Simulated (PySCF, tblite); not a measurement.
# C₉H₁₃FO₂: geometry, infrared bands, NMR shifts, spin-spin couplings and electronic excitations, part 3 of 4

tblite 0.8.0 and PySCF 2.14.0. Atoms count from 0. The steps go on from the part before.

## (6) Spin-spin couplings: B3LYP/pcJ-1

Job settings and geometry (Å):

```
{"job": {"kind": "j", "xc": "B3LYP", "basis": "pcJ-1"}, "charge": 0, "multiplicity": 1}
C     -2.195890     2.341307     0.161446
C     -1.342174     1.368012     0.479440
C     -1.228577     0.060903    -0.233681
C     -1.465843    -1.177772     0.633764
C     -0.985455    -2.324621    -0.243720
F     -0.560611    -3.397471     0.506050
C      0.157061    -1.739161    -1.090127
C      0.158943    -0.230388    -0.835076
O      1.148525     0.078969     0.150229
C      2.165566     0.888981    -0.197764
C      3.088130     1.097882     0.966458
O      2.303407     1.363770    -1.292207
H     -2.890121     2.240895    -0.679401
H     -2.232965     3.276124     0.726580
H     -0.659556     1.504513     1.326485
H     -1.944099     0.052442    -1.075408
H     -2.504749    -1.285509     0.974997
H     -0.812886    -1.135299     1.520912
H     -1.803472    -2.690061    -0.888229
H      1.107053    -2.183351    -0.762718
H      0.035892    -1.964078    -2.159191
H      0.371570     0.370756    -1.728235
H      2.529658     1.510766     1.818816
H      3.502225     0.131209     1.288515
H      3.897255     1.777407     0.678107
```

With the program's defaults for keys left out, this is: B3LYP/pcJ-1 indirect spin-spin coupling, non-relativistic, gas phase.

Standard output:

```text
coarse grid: 21096 points
cycle   1  E = -600.7446614981  dE =  1.647e+00  |g| = 1.116e+00  |ddm| = 4.129e+00
cycle   2  E = -600.2966856341  dE =  4.480e-01  |g| = 1.941e+00  |ddm| = 2.126e+00
cycle   3  E = -600.9431704424  dE = -6.465e-01  |g| = 3.813e-01  |ddm| = 1.536e+00
cycle   4  E = -600.9687690176  dE = -2.560e-02  |g| = 1.268e-01  |ddm| = 3.280e-01
cycle   5  E = -600.9710227092  dE = -2.254e-03  |g| = 4.488e-02  |ddm| = 9.327e-02
cycle   6  E = -600.9714283515  dE = -4.056e-04  |g| = 7.719e-03  |ddm| = 3.208e-02
cycle   7  E = -600.9714379833  dE = -9.632e-06  |g| = 3.457e-03  |ddm| = 6.932e-03
cycle   8  E = -600.9714406013  dE = -2.618e-06  |g| = 8.859e-04  |ddm| = 3.125e-03
final grid: 204728 points
cycle   9  E = -601.0936454600  dE = -2.803e-04  |g| = 9.917e-03  |ddm| = 3.675e-02
cycle  10  E = -601.0936214438  dE =  2.402e-05  |g| = 1.468e-02  |ddm| = 1.727e-02
cycle  11  E = -601.0936628276  dE = -4.138e-05  |g| = 2.453e-03  |ddm| = 1.136e-02
cycle  12  E = -601.0936636064  dE = -7.788e-07  |g| = 1.423e-03  |ddm| = 2.370e-03
cycle  13  E = -601.0936639444  dE = -3.380e-07  |g| = 4.362e-04  |ddm| = 1.060e-03
cycle  14  E = -601.0936639796  dE = -3.520e-08  |g| = 4.365e-05  |ddm| = 3.125e-04
cycle  15  E = -601.0936639799  dE = -2.235e-10  |g| = 2.920e-05  |ddm| = 5.227e-05
converged SCF energy = -601.0936639799

Indirect spin-spin couplings (Hz)
  i      j    bonds     total        FC       PSO       DSO        SD
  0 C    5 F    5      0.617     0.731     0.251    -0.192    -0.172
  0 C   12 H    1    164.041   163.013     0.429     0.600         -
  0 C   13 H    1    169.303   168.311     0.436     0.556         -
  0 C   14 H    2      1.235     2.942    -1.284    -0.423         -
  0 C   15 H    3      6.686     7.023    -0.467     0.130         -
  0 C   16 H    4     -0.319    -0.296     0.012    -0.036         -
  0 C   17 H    4     -0.217    -0.226     0.195    -0.185         -
  0 C   21 H    4     -0.308    -0.287    -0.023     0.002         -
  1 C    5 F    4     -0.162    -0.324     0.069    -0.182     0.274
  1 C   12 H    2     -1.866     0.033    -1.483    -0.417         -
  1 C   13 H    2     -0.228     1.577    -1.364    -0.441         -
  1 C   14 H    1    162.035   161.000     0.032     1.003         -
  1 C   15 H    2     -4.045    -3.703    -0.392     0.050         -
  1 C   16 H    3      0.428     0.390    -0.039     0.077         -
  1 C   17 H    3      4.459     4.464    -0.239     0.234         -
  1 C   18 H    4     -0.329    -0.329     0.196    -0.196         -
  1 C   19 H    4      1.597     1.619     0.230    -0.252         -
  1 C   20 H    4     -0.170    -0.156     0.230    -0.244         -
  1 C   21 H    3      0.652     0.584    -0.040     0.107         -
  2 C    5 F    3      4.981     6.668    -1.440    -0.215    -0.032
  2 C   12 H    3      7.491     7.610    -0.268     0.150         -
  2 C   13 H    3     12.344    12.415     0.281    -0.352         -
  2 C   14 H    2      4.136     4.234    -0.132     0.033         -
  2 C   15 H    1    130.190   128.405     0.464     1.321         -
  2 C   16 H    2     -0.975    -0.999    -0.016     0.040         -
  2 C   17 H    2     -5.189    -5.211    -0.143     0.165         -
  2 C   18 H    3     -0.006    -0.012    -0.067     0.073         -
  2 C   19 H    3      4.976     5.007     0.237    -0.268         -
  2 C   20 H    3      0.495     0.513     0.054    -0.072         -
  2 C   21 H    2     -0.435    -0.396    -0.191     0.153         -
  2 C   23 H    5      0.215     0.228     0.143    -0.156         -
  3 C    5 F    2     18.170    19.560    -2.386     0.045     0.952
  3 C   12 H    4     -1.292    -1.290     0.069    -0.072         -
  3 C   13 H    4     -1.007    -1.021     0.213    -0.200         -
  3 C   14 H    3      2.257     2.235    -0.118     0.141         -
  3 C   15 H    2     -3.673    -3.656    -0.114     0.096         -
  3 C   16 H    1    143.865   142.214     0.619     1.032         -
  3 C   17 H    1    133.990   132.311     0.512     1.166         -
  3 C   18 H    2      0.655     0.788    -0.166     0.033         -
  3 C   19 H    3     -0.038     0.011     0.112    -0.160         -
  3 C   20 H    3      4.901     4.924     0.279    -0.302         -
  3 C   21 H    3      5.950     5.951     0.345    -0.346         -
  4 C    5 F    1   -241.465  -285.496    22.275     0.912    20.844
  4 C   13 H    5      0.467     0.466     0.197    -0.195         -
  4 C   14 H    4     -0.264    -0.264     0.134    -0.133         -
  4 C   15 H    3      1.719     1.632    -0.188     0.274         -
  4 C   16 H    2     -1.522    -1.332    -0.237     0.047         -
  4 C   17 H    2     -7.663    -7.625    -0.221     0.182         -
  4 C   18 H    1    155.251   154.525    -0.604     1.329         -
  4 C   19 H    2     -6.825    -6.915    -0.057     0.146         -
  4 C   20 H    2     -0.937    -0.785    -0.245     0.093         -
  4 C   21 H    3      7.379     7.378     0.216    -0.215         -
  5 F    6 C    2     21.480    21.911    -1.648     0.051     1.166
  5 F    7 C    3      1.253     2.101    -0.631    -0.138    -0.080
  5 F    8 O    4      0.218     0.208    -0.014    -0.016     0.041
  5 F   12 H    6     -0.326    -0.255     0.628    -0.641    -0.058
  5 F   14 H    5      0.352     0.185     0.649    -0.511     0.029
  5 F   15 H    4     -2.120    -1.580     0.488    -1.128     0.101
  5 F   16 H    3     -1.103    -1.778     1.399    -0.589    -0.135
  5 F   17 H    3     23.764    23.641     0.107     0.665    -0.649
  5 F   18 H    2     63.912    59.400     8.936    -0.807    -3.617
  5 F   19 H    3     29.986    30.293    -0.415     0.868    -0.759
  5 F   20 H    3      8.326     8.270     1.325    -1.049    -0.220
  5 F   21 H    4      1.922     1.861     1.248    -1.321     0.134
  6 C   13 H    5      0.322     0.328     0.225    -0.231         -
  6 C   14 H    4     -0.181    -0.162     0.171    -0.190         -
  6 C   15 H    3      0.061     0.048    -0.119     0.132         -
  6 C   16 H    3      8.237     8.269     0.344    -0.375         -
  6 C   17 H    3      0.641     0.715    -0.108     0.034         -
  6 C   18 H    2      0.276     0.380    -0.142     0.038         -
  6 C   19 H    1    137.366   135.763     0.461     1.141         -
  6 C   20 H    1    136.997   135.222     0.746     1.029         -
  6 C   21 H    2      0.925     1.014    -0.149     0.061         -
  6 C   22 H    5      0.249     0.259     0.158    -0.168         -
  6 C   23 H    5      0.194     0.194     0.003    -0.003         -
  7 C   12 H    4     -1.254    -1.247     0.011    -0.018         -
  7 C   13 H    4     -0.979    -0.969     0.173    -0.183         -
  7 C   14 H    3      2.163     2.141    -0.104     0.126         -
  7 C   15 H    2      1.271     1.251    -0.270     0.291         -
  7 C   16 H    3      8.140     8.179     0.284    -0.323         -
  7 C   17 H    3      0.849     0.915    -0.278     0.213         -
  7 C   18 H    3      2.038     2.067     0.067    -0.097         -
  7 C   19 H    2     -6.475    -6.558    -0.086     0.168         -
  7 C   20 H    2      3.430     3.515    -0.229     0.143         -
  7 C   21 H    1    162.234   161.420    -0.637     1.451         -
  7 C   24 H    4      2.020     2.061     0.267    -0.308         -
  8 O   12 H    5     -0.220    -0.210    -0.092     0.083         -
  8 O   14 H    4     -0.217    -0.152     0.236    -0.302         -
  8 O   15 H    3     -5.428    -5.495    -0.100     0.167         -
  8 O   17 H    4     -0.502    -0.453     0.262    -0.311         -
  8 O   18 H    4     -0.434    -0.413    -0.170     0.149         -
  8 O   19 H    3     -6.310    -6.244     0.187    -0.253         -
  8 O   20 H    3     -5.874    -5.924    -0.091     0.141         -
  8 O   21 H    2     -1.892    -1.342    -0.509    -0.041         -
  8 O   22 H    3      0.153     0.076     0.185    -0.108         -
  8 O   23 H    3      0.261     0.193     0.164    -0.096         -
  8 O   24 H    3     -9.894    -9.990    -0.129     0.225         -
  9 C   19 H    4     -0.151    -0.178    -0.097     0.123         -
  9 C   21 H    3      5.389     5.874    -0.777     0.292         -
  9 C   22 H    2     -7.164    -7.167    -0.150     0.154         -
  9 C   23 H    2     -7.334    -7.356    -0.132     0.155         -
  9 C   24 H    2     -4.314    -3.988    -0.436     0.110         -
 10 C   15 H    5      0.390     0.395     0.257    -0.262         -
 10 C   19 H    5      0.475     0.471    -0.003     0.007         -
 10 C   20 H    5      0.475     0.483     0.213    -0.221         -
 10 C   21 H    4     -0.507    -0.467     0.252    -0.293         -
 10 C   22 H    1    133.416   131.577     1.123     0.717         -
 10 C   23 H    1    133.386   131.551     1.125     0.709         -
 10 C   24 H    1    142.602   140.995     0.924     0.684         -
 11 O   21 H    4      0.859     0.596     0.593    -0.329         -
 11 O   22 H    3     -1.836    -2.032    -0.060     0.256         -
 11 O   23 H    3     -1.759    -1.933    -0.074     0.249         -
 11 O   24 H    3     -0.611    -1.060     0.435     0.014         -
 12 H   13 H    2      2.162     1.944     3.550    -3.332         -
 12 H   14 H    3     18.348    18.839     2.446    -2.937         -
 12 H   15 H    4     -0.555    -0.593    -1.956     1.994         -
 13 H   14 H    3     11.443    11.850    -0.105    -0.302         -
 13 H   15 H    4     -0.192    -0.044     1.243    -1.391         -
 14 H   15 H    3     10.642    10.720     2.313    -2.391         -
 14 H   16 H    4     -0.208    -0.178     0.377    -0.407         -
 14 H   17 H    4     -0.184    -0.295    -1.694     1.805         -
 14 H   18 H    5      0.218     0.252     1.099    -1.134         -
 14 H   21 H    4     -0.195    -0.147     0.531    -0.578         -
 15 H   16 H    3      6.100     6.112    -0.225     0.213         -
 15 H   17 H    3     15.899    15.934     2.262    -2.297         -
 15 H   18 H    4     -0.171    -0.229    -1.247     1.305         -
 15 H   19 H    4      0.249     0.297     1.577    -1.625         -
 15 H   20 H    4      0.329     0.350    -0.568     0.547         -
 15 H   21 H    3      5.331     5.263    -0.835     0.904         -
 16 H   17 H    2    -13.207   -13.438     1.731    -1.500         -
 16 H   18 H    3      7.610     7.629    -0.474     0.455         -
 16 H   19 H    4     -0.753    -0.676     1.726    -1.804         -
 16 H   20 H    4      0.458     0.528     1.422    -1.492         -
 16 H   21 H    4      0.953     0.976     1.641    -1.664         -
 17 H   18 H    3      9.991    10.088     2.247    -2.344         -
 17 H   19 H    4      0.150     0.198    -0.246     0.198         -
 17 H   20 H    4     -0.553    -0.475     1.728    -1.806         -
 17 H   21 H    4     -0.602    -0.540     1.558    -1.620         -
 18 H   19 H    3      4.781     4.859     1.831    -1.909         -
 18 H   20 H    3     10.995    10.986    -0.878     0.887         -
 18 H   21 H    4      0.188     0.218     0.814    -0.843         -
 19 H   20 H    2    -17.382   -17.605     1.740    -1.516         -
 19 H   21 H    3      0.787     0.823     0.940    -0.976         -
 20 H   21 H    3      7.781     7.748    -0.915     0.947         -
 21 H   24 H    5     -0.238    -0.137     0.937    -1.037         -
 22 H   23 H    2    -19.833   -19.980     2.341    -2.194         -
 22 H   24 H    2    -12.786   -12.885     2.648    -2.549         -
 23 H   24 H    2    -13.243   -13.342     2.656    -2.556         -
```

Run time: 3.1 min. Hardware: 2 threads of Intel Xeon 6975P-C, shared host; peak memory 3.6 GiB.

A choice of the couplings up to four bonds, sorted by the number of bonds, with means over like pairs; isotopes 13C, 19F, 1H, 17O:

```
   pair  bonds  J (Hz)  Fermi contact (Hz)  dihedral (°)
  C4–F5      1  -241.5              -285.5             –
 C0–H13      1   169.3               168.3             –
 C0–H12      1   164.0               163.0             –
 C7–H21      1   162.2               161.4             –
 C1–H14      1   162.0               161.0             –
 C4–H18      1   155.3               154.5             –
 C3–H16      1   143.9               142.2             –
 C6–H19      1   137.4               135.8             –
 C6–H20      1   137.0               135.2             –
 F5–H18      2    63.9                59.4             –
  F5–C6      2    21.5                21.9             –
  C3–F5      2    18.2                19.6             –
H19–H20      2   -17.4               -17.6             –
H22–H23      2   -15.3               -15.4             –
H16–H17      2   -13.2               -13.4             –
 C4–H17      2    -7.7                -7.6             –
 C4–H19      2    -6.8                -6.9             –
 C7–H19      2    -6.5                -6.6             –
 F5–H19      3    30.0                30.3           -11
 F5–H17      3    23.8                23.6            37
H12–H14      3    18.3                18.8           180
H15–H17      3    15.9                15.9          -175
 C2–H13      3    12.3                12.4           180
H13–H14      3    11.4                11.8             0
H18–H20      3    11.0                11.0           -11
H14–H15      3    10.6                10.7          -179
H17–H18      3    10.0                10.1           156
 F5–H15      4    -2.1                -1.6             –
 F5–H21      4     1.9                 1.9             –
 C1–H19      4     1.6                 1.6             –
 C3–H12      4    -1.3                -1.3             –
 C7–H12      4    -1.3                -1.2             –
 C3–H13      4    -1.0                -1.0             –
```

The spin-dipole term was solved for some atoms only; pairs without it lack that part.

The response was solved for the nuclei of F, H alone, so couplings that need other nuclei can be missing.

Quadrupole couplings from the field gradients of the same density:

```
atom  isotope  eQq/h (MHz)     η
  O8      17O        -10.1  0.38
 O11      17O        9.691  0.20
```

Joined with the shifts from before (PBE0/pcSseg-1, unscaled), the couplings predict the line list below for 400 MHz.

1H NMR δ 6.01 (m, 1H), 5.39 (dd, J = 18.3, 2.2 Hz, 1H), 5.35 (dd, J = 11.4, 2.2 Hz, 1H), 5.32 (m, 1H), 4.95 (m, 1H), 2.46 (m, 1H), 2.09 (m, 1H), 2.03 (s, 3H), 1.89 (m, 1H), 1.85 (m, 1H), 1.73 (ddd, J = 30.0, 17.4, 4.8 Hz, 1H).

## (7) TDDFT and polarisability: PBE0/def2-SVPD

Settings changed since step 6:

```diff
@@ -1,2 +1,2 @@
-{"job": {"kind": "j", "xc": "B3LYP", "basis": "pcJ-1"}, "charge": 0, "multiplicity": 1}
+{"job": {"kind": "uv", "xc": "PBE0", "basis": "def2-SVPD", "ip": false}, "charge": 0, "multiplicity": 1}
 C     -2.195890     2.341307     0.161446
```

With the program's defaults for keys left out, this is: TDDFT PBE0/def2-SVPD, vertical, gas phase, core orbitals frozen in the response.

Standard output:

```text
coarse grid: 21096 points
cycle   1  E = -599.7133102197  dE =  1.682e+00  |g| = 9.599e-01  |ddm| = 9.687e+00
cycle   2  E = -599.3923174427  dE =  3.210e-01  |g| = 1.635e+00  |ddm| = 4.149e+00
cycle   3  E = -599.8807808321  dE = -4.885e-01  |g| = 2.884e-01  |ddm| = 2.774e+00
cycle   4  E = -599.8963669671  dE = -1.559e-02  |g| = 8.891e-02  |ddm| = 5.066e-01
cycle   5  E = -599.8976151256  dE = -1.248e-03  |g| = 3.041e-02  |ddm| = 1.610e-01
cycle   6  E = -599.8978155061  dE = -2.004e-04  |g| = 5.214e-03  |ddm| = 7.177e-02
cycle   7  E = -599.8978204506  dE = -4.945e-06  |g| = 2.382e-03  |ddm| = 1.518e-02
final grid: 204728 points
cycle   8  E = -599.9972660410  dE = -6.040e-05  |g| = 1.384e-02  |ddm| = 2.976e-01
cycle   9  E = -599.9972130457  dE =  5.300e-05  |g| = 2.171e-02  |ddm| = 5.691e-02
cycle  10  E = -599.9973042770  dE = -9.123e-05  |g| = 2.628e-03  |ddm| = 3.246e-02
cycle  11  E = -599.9973056084  dE = -1.331e-06  |g| = 5.833e-04  |ddm| = 4.814e-03
cycle  12  E = -599.9973056636  dE = -5.520e-08  |g| = 2.241e-04  |ddm| = 1.406e-03
cycle  13  E = -599.9973056739  dE = -1.033e-08  |g| = 5.338e-05  |ddm| = 5.983e-04
cycle  14  E = -599.9973056745  dE = -5.739e-10  |g| = 2.395e-05  |ddm| = 2.287e-04
converged SCF energy = -599.9973056745

Static polarisability (au): isotropic 112.495, principal 98.689 117.317 121.478

Singlet excitations
state   eV       nm        f      main configurations
  1   5.9792    207.4   0.00094   H-1->L+1 0.88, H-1->L 0.08
  2   6.9043    179.6   0.02899   H->L+1 0.81, H->L 0.16
  3   7.1231    174.1   0.15079   H->L+2 0.54, H->L 0.30
  4   7.2024    172.1   0.19090   H->L 0.31, H->L+2 0.30, H-1->L 0.12
  5   7.2697    170.5   0.04479   H-1->L 0.74
  6   7.3294    169.2   0.01569   H->L+3 0.84
  7   7.6330    162.4   0.09933   H-2->L 0.64, H-3->L 0.10, H->L 0.09
  8   7.6717    161.6   0.03247   H-1->L+2 0.64, H-1->L+3 0.22
  9   7.8156    158.6   0.01024   H->L+4 0.65, H-2->L+1 0.15
 10   7.8389    158.2   0.11421   H-2->L+1 0.59, H-1->L+3 0.17, H->L+4 0.15

Triplet excitations (Tamm-Dancoff, eV): 4.3080 5.4205 6.0676 6.9494
```

It took 2.1 min on 2 threads of Intel Xeon 6975P-C, shared host; peak memory 2 GiB.

The orbitals next to the gap, with their largest atomic shares:

```
orbital     eV                       atoms
 HOMO−3  -9.31   F5 22 %, C4 18 %, C3 14 %
 HOMO−2  -8.71  O8 34 %, O11 17 %, C6 10 %
 HOMO−1  -8.18   O11 66 %, C10 9 %, C9 8 %
   HOMO  -7.65    C0 36 %, C1 32 %, C2 6 %
   LUMO  -0.05   C0 34 %, C1 31 %, H12 6 %
 LUMO+1   0.16  C9 35 %, O11 27 %, O8 11 %
 LUMO+2   0.51    H20 7 %, C6 7 %, C10 7 %
```

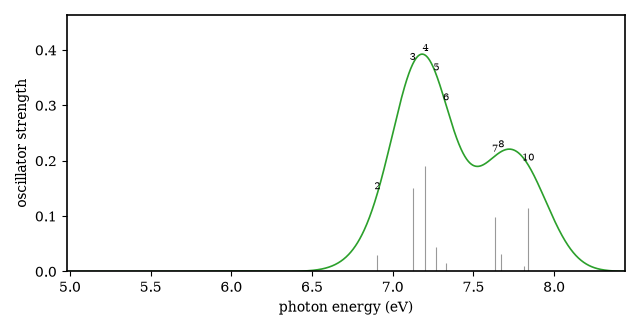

Absorption spectrum from the 10 singlet states computed; above the last one it falls off for lack of states. Lines are broadened to a width of 0.40 eV (Gaussian).

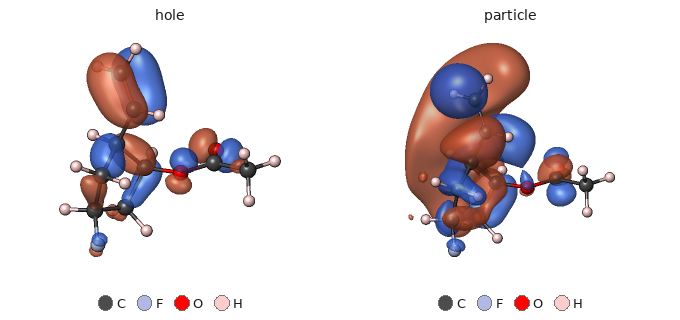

Leading natural transition orbitals of singlet state 4: the electron leaves the hole (left) for the particle orbital (right).

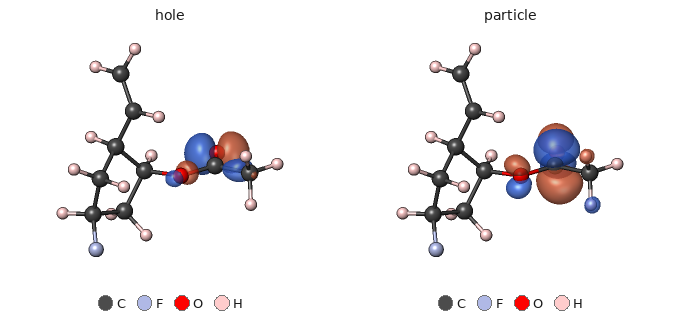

Leading natural transition orbitals of singlet state 1: the electron leaves the hole (left) for the particle orbital (right).

Further results of this job:

```
           property  computed
  dipole moment (D)      1.30
polarisability (Å³)     16.67
 HOMO–LUMO gap (eV)      7.60
      −ε(HOMO) (eV)      7.65
```

(Part 3 of 4 ends here.)
